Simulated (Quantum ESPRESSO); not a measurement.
# KZnF3 (cubic perovskite type): gap and tunnelling decay against the lattice constant, part 3 of 4

Aim: the equilibrium lattice constant of KZnF3 (cubic perovskite type), and how gap and tunnelling decay along [001] change around it.

Quantum ESPRESSO 7.5; plane-wave DFT, PBE, GBRV ultrasoft pseudopotentials.

So far: The starting structure; Self-consistent run, a = 3.93 Å; Complex bands with pwcond.x, a = 3.93 Å; SCF with pw.x, a = 4.055 Å.

### Step 5. Complex bands with pwcond.x, a = 4.055 Å

Level of this step: complex band structure by pwcond; plane-wave DFT, PBE, GBRV ultrasoft pseudopotentials (Quantum ESPRESSO).

Contents of a1.cbs.in:

```
&inputcond
  outdir = './out'
  prefixl = 'a1.scf'
  band_file = 'a1.cbs'
  ikind = 0
  ewind = 4.0
  epsproj = 1e-05
  nz1 = 7
  energy0 = 9.45
  denergy = -0.35
/
3
  0.00000000 0.00000000 1.00000000
  0.50000000 0.00000000 1.00000000
  0.50000000 0.50000000 1.00000000
31
```

On the command line:

```
OMP_NUM_THREADS=1 mpirun -n 2 pwcond.x -in a1.cbs.in > a1.cbs.out
```

The log of the run:

```text
[banner, memory and clock lines left out]
Program PWCOND v.7.5 starts
[citation notice left out]

[...]
./out/a1.scf.save/

     IMPORTANT: XC functional enforced from input :
     Exchange-correlation= PBE
                           (   1   4   3   4   0   0   0)
     Any further DFT definition will be discarded
     Please, verify this is what you really want

     Reading collected, re-writing distributed wavefunctions

===== INPUT FILE containing the left lead =====

     GEOMETRY:

     lattice parameter (alat)  =       7.6628  a.u.
[...]
---  E-Ef =   -0.7000000  k =    0.5000000   0.5000000
---  ie =         30  ik =          3
 Nchannels of the left tip =            1
 Right moving states:
   k1(2pi/a)   k2(2pi/a)   E-Ef (eV)
   0.2858769  -0.0000000  -0.7000000
 Left moving states:
   k1(2pi/a)   k2(2pi/a)   E-Ef (eV)
  -0.2858771  -0.0000000  -0.7000000

---  E-Ef =   -1.0500000  k =    0.5000000   0.5000000
---  ie =         31  ik =          3
 Nchannels of the left tip =            1
 Right moving states:
   k1(2pi/a)   k2(2pi/a)   E-Ef (eV)
   0.2327871  -0.0000000  -1.0500000
 Left moving states:
   k1(2pi/a)   k2(2pi/a)   E-Ef (eV)
  -0.2327873  -0.0000000  -1.0500000

[...]
```

It took 2.1 min on 2 MPI ranks of Intel Xeon Platinum 8259CL at 2.50GHz (Skylake/Cascade Lake), shared host; peak memory 0.17 GiB; 4.1 min of CPU time.

K across = (0, 0) in the cell's reciprocal vectors; values within 0.0025 1/Å of each other count once, columns are sorted by size at each energy, a dash where no further value was kept. The Im kz of the slowest decaying states by energy, zero at the highest filled level of the SCF mesh:

```csv
energy (eV),decay 1 (Å⁻¹),decay 2 (Å⁻¹),decay 3 (Å⁻¹)
-1.05,0.446,0.526,0.689
-0.35,0.497,0.779,0.807
0.00,0.503,0.805,0.945
0.35,0.502,0.824,0.99
0.70,0.494,0.837,1.01
1.40,0.461,0.851,0.97
2.10,0.408,0.852,0.918
2.80,0.329,0.844,0.869
3.15,0.274,0.836,0.845
3.85,0.797,0.814,0.975
4.55,0.747,0.784,0.929
5.25,0.692,0.744,0.881
5.60,0.662,0.721,0.855
6.30,0.596,0.663,0.798
7.00,0.121,0.517,0.588
7.70,0.149,0.418,0.483
8.05,0.122,0.353,0.409
8.75,0.053,0.066,0.461
9.45,0.017,0.27,0.839
```

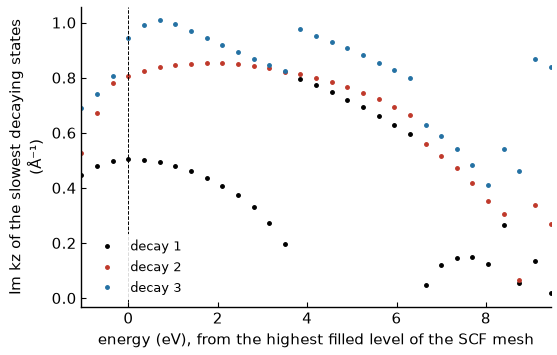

Im kz of the slowest decaying states against energy.

### Step 6. Self-consistent run, a = 4.18 Å

Contents of a2.scf.in:

```
&control
  prefix = 'a2.scf'
  outdir = './out'
  pseudo_dir = './pseudo'
  calculation = 'scf'
  tprnfor = .true.
/
&system
  ibrav = 0
  nat = 5
  ntyp = 3
  ecutwfc = 40
  ecutrho = 200
  occupations = 'fixed'
  nbnd = 29
/
&electrons
  conv_thr = 1e-09
  mixing_beta = 0.6
  electron_maxstep = 120
/
ATOMIC_SPECIES
  K   39.0983  k_pbe_v1.4.uspp.F.UPF
  F   18.9984  f_pbe_v1.4.uspp.F.UPF
  Zn  65.3800  zn_pbe_v1.uspp.F.UPF
CELL_PARAMETERS angstrom
  4.18000000000000 0.00000000000000 0.00000000000000
  0.00000000000000 4.18000000000000 0.00000000000000
  0.00000000000000 0.00000000000000 4.18000000000000
ATOMIC_POSITIONS crystal
  K   0.000000000000 0.000000000000 0.000000000000
  F   0.500000000000 0.500000000000 0.000000000000
  Zn  0.500000000000 0.500000000000 0.500000000000
  F   0.500000000000 0.000000000000 0.500000000000
  F   0.000000000000 0.500000000000 0.500000000000
K_POINTS automatic
  6 6 6 0 0 0
```

On the command line:

```
OMP_NUM_THREADS=1 mpirun -n 2 pw.x -nk 2 -in a2.scf.in > a2.scf.out
```

The log of the run:

```text
[banner, memory and clock lines left out]
Program PWSCF v.7.5 starts
[...]
Message from routine setup:
[...]
number of electrons       =        50.00
     number of Kohn-Sham states=           29
     kinetic-energy cutoff     =      40.0000  Ry
     charge density cutoff     =     200.0000  Ry
[...]
number of k points=    20
[...]
Dense  grid:    23583 G-vectors     FFT dimensions: (  36,  36,  36)
[...]
Starting wfcs are   33 randomized atomic wfcs
[...]
estimated scf accuracy    <       0.80354686 Ry
[...]
estimated scf accuracy    <       0.66508957 Ry
[...]
estimated scf accuracy    <       0.00971091 Ry
[...]
estimated scf accuracy    <       0.00536654 Ry
[...]
estimated scf accuracy    <       0.00089437 Ry
[...]
estimated scf accuracy    <       0.00012401 Ry
[...]
estimated scf accuracy    <       0.00000069 Ry
[...]
estimated scf accuracy    <       0.00000001 Ry
[...]
estimated scf accuracy    <          4.2E-09 Ry
[...]
highest occupied, lowest unoccupied level (ev):     3.3903    6.9945
!    total energy              =    -664.85208976 Ry
     estimated scf accuracy    <          4.8E-11 Ry
[...]
one-electron contribution =    -568.18024603 Ry
     hartree contribution      =     304.76658999 Ry
     xc contribution           =     -79.55723310 Ry
     ewald contribution        =    -321.88120061 Ry
     convergence has been achieved in  10 iterations
[...]
Total force =     0.000000     Total SCF correction =     0.000000
[...]
```

Wall time 11 s (2 MPI ranks); peak memory 0.22 GiB; 22 s of CPU time.

Numbers from this step:

```
free energy                          : -9045.7735 eV
valence top, on the run's zero       : 3.390 eV
conduction bottom, on the run's zero : 6.994 eV
gap by band count                    : 3.604 eV
```

The run needed 10 iterations to bring the estimated error under 1e-09 Ry.

### Step 7. Complex bands with pwcond.x, a = 4.18 Å

a2.cbs.in, as its differences from the input of step 5:

```diff
@@ -2,4 +2,4 @@
   outdir = './out'
-  prefixl = 'a1.scf'
-  band_file = 'a1.cbs'
+  prefixl = 'a2.scf'
+  band_file = 'a2.cbs'
   ikind = 0
```

On the command line:

```
OMP_NUM_THREADS=1 mpirun -n 2 pwcond.x -in a2.cbs.in > a2.cbs.out
```

The log of the run:

```text
[banner, memory and clock lines left out]
Program PWCOND v.7.5 starts
[citation notice left out]

[...]
./out/a2.scf.save/

     IMPORTANT: XC functional enforced from input :
     Exchange-correlation= PBE
                           (   1   4   3   4   0   0   0)
     Any further DFT definition will be discarded
     Please, verify this is what you really want

     Reading collected, re-writing distributed wavefunctions

===== INPUT FILE containing the left lead =====

     GEOMETRY:

     lattice parameter (alat)  =       7.8991  a.u.
[...]
Right moving states:
   k1(2pi/a)   k2(2pi/a)   E-Ef (eV)
   0.2740730  -0.0000000  -0.7000000
 Left moving states:
   k1(2pi/a)   k2(2pi/a)   E-Ef (eV)
  -0.2740731  -0.0000000  -0.7000000

---  E-Ef =   -1.0500000  k =    0.5000000   0.5000000
---  ie =         31  ik =          3
 Nchannels of the left tip =            3
 Right moving states:
   k1(2pi/a)   k2(2pi/a)   E-Ef (eV)
   0.2180693  -0.0000000  -1.0500000
   0.3524737  -0.0000000  -1.0500000
   0.3524737  -0.0000000  -1.0500000
 Left moving states:
   k1(2pi/a)   k2(2pi/a)   E-Ef (eV)
  -0.2180695  -0.0000000  -1.0500000
  -0.3524733  -0.0000000  -1.0500000
  -0.3524733  -0.0000000  -1.0500000

[...]
```

Elapsed: 2.2 min, on 2 MPI ranks; peak memory 0.18 GiB; 4.4 min of CPU time.

K across = (0, 0) in the cell's reciprocal vectors; values within 0.0025 1/Å of each other count once, columns are sorted by size at each energy, a dash where no further value was kept. The Im kz of the slowest decaying states by energy, zero at the highest filled level of the SCF mesh:

```csv
energy (eV),decay 1 (Å⁻¹),decay 2 (Å⁻¹),decay 3 (Å⁻¹)
-1.05,0.293,0.556,0.57
0.00,0.455,0.779,0.943
1.05,0.448,0.846,1.01
2.10,0.377,0.864,0.92
3.15,0.222,0.85,0.855
3.85,0.804,0.838,0.978
4.90,0.731,0.795,0.914
5.95,0.645,0.731,0.84
7.00,0.168,0.538,0.637
8.05,0.11,0.392,0.49
9.10,0.012,0.305,0.966
```

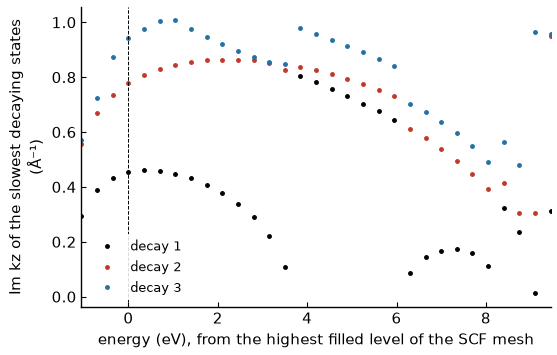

Im kz of the slowest decaying states against energy.

K across = (1/2, 0) in the cell's reciprocal vectors; values within 0.0025 1/Å of each other count once, columns are sorted by size at each energy, a dash where no further value was kept. Im kz of the slowest decaying states against energy, zero at the highest filled level of the SCF mesh:

```csv
energy (eV),decay 1 (Å⁻¹),decay 2 (Å⁻¹),decay 3 (Å⁻¹)
-1.05,0.613,0.716,0.744
-0.35,0.529,0.876,0.884
0.00,0.621,0.911,0.944
0.70,0.394,0.741,0.946
1.40,0.559,0.819,0.952
2.10,0.708,0.873,0.941
3.15,0.899,0.926,0.996
3.85,0.814,0.857,0.948
4.55,0.635,0.805,0.962
5.25,0.461,0.742,0.97
6.30,0.621,0.883,0.972
7.00,0.511,0.807,0.971
7.70,0.063,0.349,0.717
8.75,0.213,0.539,0.802
9.45,0.175,0.357,0.696
```

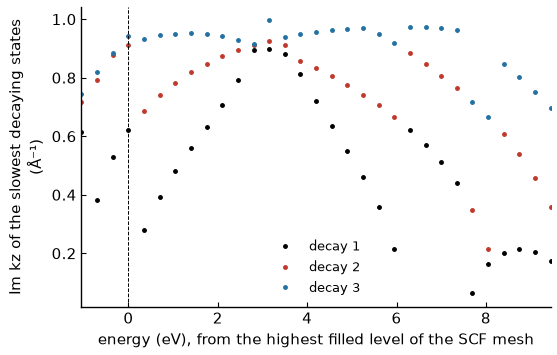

Im kz of the slowest decaying states, plotted against energy.

K across = (1/2, 1/2) in the cell's reciprocal vectors; values within 0.0025 1/Å of each other count once, columns are sorted by size at each energy, a dash where no further value was kept. Im kz of the slowest decaying states against energy, zero at the highest filled level of the SCF mesh:

```csv
energy (eV),decay 1 (Å⁻¹),decay 2 (Å⁻¹),decay 3 (Å⁻¹)
-1.05,0.616,0.78,1.10
-0.35,0.473,0.781,1.20
0.00,0.242,0.558,0.833
0.35,0.226,0.618,0.875
0.70,0.316,0.663,0.91
1.40,0.434,0.724,0.967
2.10,0.519,0.759,1.01
2.80,0.586,0.776,1.04
3.15,0.616,0.778,1.06
3.85,0.673,0.772,1.08
4.55,0.731,0.752,1.09
5.25,0.717,0.804,1.02
5.60,0.694,0.85,0.983
6.30,0.634,0.899,0.948
7.00,0.551,0.584,0.811
7.70,0.429,0.716,0.982
8.05,0.339,0.663,0.971
8.75,0.11,0.545,0.943
9.45,0.066,0.391,0.906
```

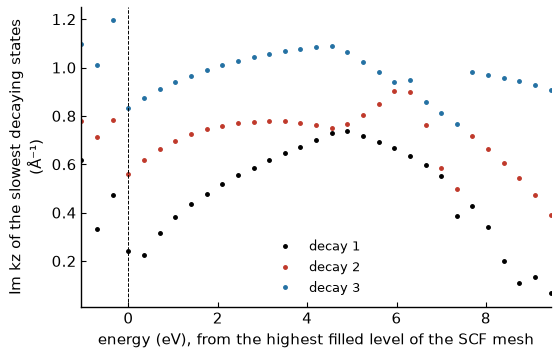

Im kz of the slowest decaying states, plotted against energy.

### Step 8. Ground state, a = 4.306 Å

a3.scf.in, as its differences from the input of step 6:

```diff
@@ -1,3 +1,3 @@
 &control
-  prefix = 'a2.scf'
+  prefix = 'a3.scf'
   outdir = './out'
@@ -26,5 +26,5 @@
 CELL_PARAMETERS angstrom
-  4.18000000000000 0.00000000000000 0.00000000000000
-  0.00000000000000 4.18000000000000 0.00000000000000
-  0.00000000000000 0.00000000000000 4.18000000000000
+  4.30600000000000 0.00000000000000 0.00000000000000
+  0.00000000000000 4.30600000000000 0.00000000000000
+  0.00000000000000 0.00000000000000 4.30600000000000
 ATOMIC_POSITIONS crystal
```

On the command line:

```
OMP_NUM_THREADS=1 mpirun -n 2 pw.x -nk 2 -in a3.scf.in > a3.scf.out
```

The log of the run:

```text
[banner, memory and clock lines left out]
Program PWSCF v.7.5 starts
[...]
Message from routine setup:
[...]
number of electrons       =        50.00
     number of Kohn-Sham states=           29
     kinetic-energy cutoff     =      40.0000  Ry
     charge density cutoff     =     200.0000  Ry
[...]
number of k points=    20
[...]
Dense  grid:    25677 G-vectors     FFT dimensions: (  40,  40,  40)
[...]
Starting wfcs are   33 randomized atomic wfcs
[...]
estimated scf accuracy    <       0.87232806 Ry
[...]
estimated scf accuracy    <       0.76459239 Ry
[...]
estimated scf accuracy    <       0.01209572 Ry
[...]
estimated scf accuracy    <       0.00704825 Ry
[...]
estimated scf accuracy    <       0.00106161 Ry
[...]
estimated scf accuracy    <       0.00013741 Ry
[...]
estimated scf accuracy    <       0.00000344 Ry
[...]
estimated scf accuracy    <       0.00000004 Ry
[...]
estimated scf accuracy    <       0.00000004 Ry
[...]
highest occupied, lowest unoccupied level (ev):     2.2227    5.5899
!    total energy              =    -664.83778012 Ry
     estimated scf accuracy    <          9.3E-10 Ry
[...]
one-electron contribution =    -583.75670936 Ry
     hartree contribution      =     310.81344507 Ry
     xc contribution           =     -79.43204054 Ry
     ewald contribution        =    -312.46247528 Ry
     convergence has been achieved in  10 iterations
[...]
Total force =     0.000000     Total SCF correction =     0.000000
[...]
```

The job ended after 16 s (2 MPI ranks; peak memory 0.18 GiB; 32 s of CPU time).

Read from the output:

| Property | Result |
| --- | --- |
| free energy | -9045.5788 eV |
| valence top, on the run's zero | 2.223 eV |
| conduction bottom, on the run's zero | 5.590 eV |
| gap by band count | 3.367 eV |

### Step 9. Complex bands with pwcond.x, a = 4.306 Å

a3.cbs.in, as its differences from the input of step 7:

```diff
@@ -2,4 +2,4 @@
   outdir = './out'
-  prefixl = 'a2.scf'
-  band_file = 'a2.cbs'
+  prefixl = 'a3.scf'
+  band_file = 'a3.cbs'
   ikind = 0
```

On the command line:

```
OMP_NUM_THREADS=1 mpirun -n 2 pwcond.x -in a3.cbs.in > a3.cbs.out
```

The log of the run:

```text
[banner, memory and clock lines left out]
Program PWCOND v.7.5 starts
[citation notice left out]

[...]
./out/a3.scf.save/

     IMPORTANT: XC functional enforced from input :
     Exchange-correlation= PBE
                           (   1   4   3   4   0   0   0)
     Any further DFT definition will be discarded
     Please, verify this is what you really want

     Reading collected, re-writing distributed wavefunctions

===== INPUT FILE containing the left lead =====

     GEOMETRY:

     lattice parameter (alat)  =       8.1372  a.u.
[...]
Right moving states:
   k1(2pi/a)   k2(2pi/a)   E-Ef (eV)
   0.2596692  -0.0000000  -0.7000000
   0.3066485  -0.0000000  -0.7000000
   0.3075587  -0.0000000  -0.7000000
 Left moving states:
   k1(2pi/a)   k2(2pi/a)   E-Ef (eV)
  -0.2596692  -0.0000000  -0.7000000
  -0.3066485  -0.0000000  -0.7000000
  -0.3075587  -0.0000000  -0.7000000

---  E-Ef =   -1.0500000  k =    0.5000000   0.5000000
---  ie =         31  ik =          3
 Nchannels of the left tip =            1
 Right moving states:
   k1(2pi/a)   k2(2pi/a)   E-Ef (eV)
   0.2000977  -0.0000000  -1.0500000
 Left moving states:
   k1(2pi/a)   k2(2pi/a)   E-Ef (eV)
  -0.2000977  -0.0000000  -1.0500000

[...]
```

Wall time 2.5 min (2 MPI ranks); peak memory 0.17 GiB.

Numbers from this step:

| Property | Result |
| --- | --- |
| peak of the smallest κ at the zone centre | 0.423 Å⁻¹ |
| energy of the peak at the zone centre | 0.7 eV |

K across = (0, 0) in the cell's reciprocal vectors; values within 0.0025 1/Å of each other count once, columns are sorted by size at each energy, a dash where no further value was kept. Im kz of the slowest decaying states against energy, zero at the highest filled level of the SCF mesh:

```csv
energy (eV),decay 1 (Å⁻¹),decay 2 (Å⁻¹),decay 3 (Å⁻¹)
-1.05,0.509,0.646,1.15
-0.35,0.352,0.664,0.833
0.00,0.399,0.738,0.908
0.70,0.423,0.818,0.994
1.40,0.4,0.856,0.957
2.10,0.344,0.872,0.906
3.15,0.155,0.844,0.87
3.85,0.802,0.855,0.986
4.55,0.756,0.832,0.947
5.25,0.704,0.8,0.905
6.30,0.163,0.612,0.733
7.00,0.193,0.537,0.672
7.70,0.153,0.445,0.591
8.75,0.213,0.392,0.526
9.45,0.331,0.965,0.968
```

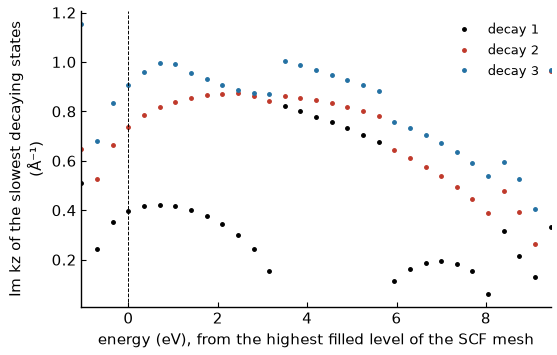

Im kz of the slowest decaying states against energy.

(Continued in part 4 of 4.)

[Logs are printed without paths, hosts, clocks, repeated set-up lines and the standing remarks that a program may print on its own settings, such as how far it seeks lower states.]

[Hosts, paths, dates, database ids (printed as entryN), source tags and the programs' standing remarks are cut or masked in the printed files.]

[Maps of the electrostatic potential energy from the unnamed code leave out the sawtooth potential of an applied field or a dipole correction, so their vacuum need not be flat; planar profiles and work functions include it.]
